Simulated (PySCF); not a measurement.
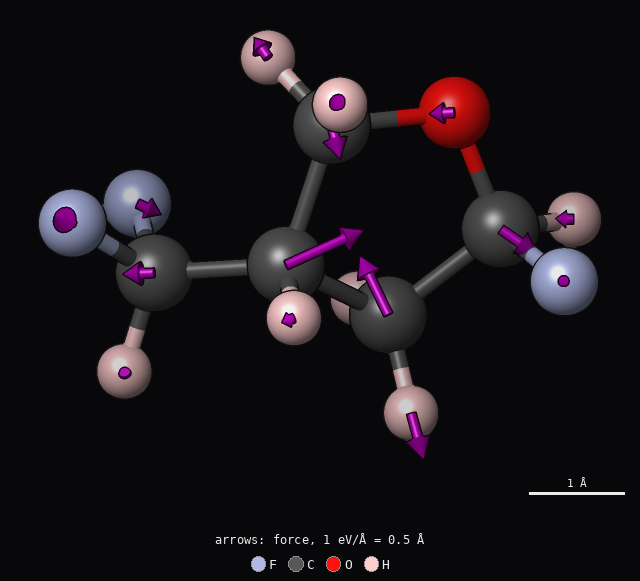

Starting geometry of C$_{5}$H$_{7}$F$_{3}$O with the computed forces as purple arrows. Style: ball-and-stick. Shown at a tilt.

The start comes from GFN2-xTB. Its atoms were then displaced at random by about 0.01 Å.

Theory: PBE0-D3(BJ)/def2-SVP geometry optimisation, gas phase (PySCF 2.14.0, density-fitted response routines). 

Is this structure relaxed? If not, where do the atoms go?

Answer. It isn't relaxed: the largest force vector, on a C atom, is 1.88 eV/Å. The final displacements have little in common with the starting forces (cosine between the two patterns 0.16). Over 7 geometry steps the energy falls by 11.0 kJ/mol. The largest move after the best rigid fit is that of an H atom, 0.16 Å. By element the largest moves are H 0.16 Å, F 0.12 Å, C 0.08 Å, O 0.07 Å. Some distances before and after: C–H 1.069 → 1.098 Å, C–C 1.566 → 1.538 Å, C–C 1.488 → 1.508 Å, C–C 1.547 → 1.527 Å. Among the angles between lasting bonds that change: C–C–H 110.6° → 107.3°, F–C–H 104.5° → 107.1°, F–C–F 104.8° → 107.4°.

The PBE0-D3(BJ)/def2-SVP geometry optimisation behind this (16 atoms in its input) took 94 s (wall time) on one thread of Arm Neoverse V1, with a peak memory of 0.67 GiB. The host was shared, so the time is rough.
